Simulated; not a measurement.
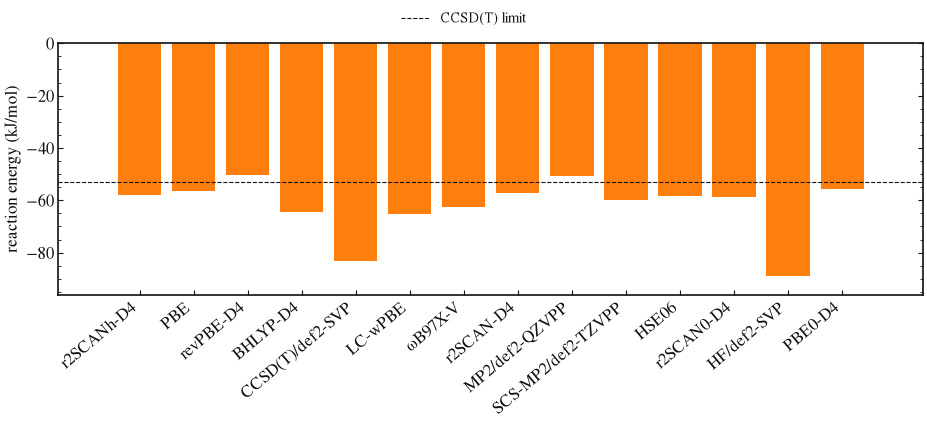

Electronic reaction energy of BSiH₃OBrF (O[SiH2]B(F)Br) + H₂O (O) → BSiH₄O₂F (O[SiH2]B(O)F) + HBr (Br) (SMILES in brackets) at several levels (functionals in def2-TZVPP unless a basis is named), isolated molecules at PBE0-D4 triple-zeta geometries, minima by their frequencies, no zero-point or thermal terms. The line is frozen-core CCSD(T) at the basis limit (MP2 extrapolated from triple and quadruple zeta, plus CCSD(T) less MP2 in a smaller set). No dispersion term is added to PBE, LC-wPBE and HSE06. The distance of CCSD(T)/def2-SVP, MP2/def2-QZVPP, SCS-MP2/def2-TZVPP and HF/def2-SVP to the limit includes basis error. The limit lies 6.8 kJ/mol from CCSD(T)/def2-TZVPP, so the line itself is uncertain by a part of that.

### What range do the values span, the line included?

From −89.1 kJ/mol (HF/def2-SVP) to −50.4 kJ/mol (revPBE-D4).

### Give the values.

| level | kJ/mol | less CCSD(T) limit |
| --- | --- | --- |
| r2SCANh-D4 | −57.9 | −4.8 |
| PBE | −56.5 | −3.4 |
| revPBE-D4 | −50.4 | 2.7 |
| BHLYP-D4 | −64.6 | −11.5 |
| CCSD(T)/def2-SVP | −83.3 | −30.2 |
| LC-wPBE | −65.4 | −12.3 |
| ωB97X-V | −62.4 | −9.3 |
| r2SCAN-D4 | −57.3 | −4.2 |
| MP2/def2-QZVPP | −50.6 | 2.5 |
| SCS-MP2/def2-TZVPP | −59.7 | −6.6 |
| HSE06 | −58.2 | −5.1 |
| r2SCAN0-D4 | −58.7 | −5.6 |
| HF/def2-SVP | −89.1 | −36.0 |
| PBE0-D4 | −55.6 | −2.4 |
| CCSD(T) limit | −53.1 | 0.0 |

Known limits of this run: no scalar relativity up to krypton; outer-core shells are correlated without core-valence functions, which makes the correlated values less sure; one conformer of each flexible molecule.
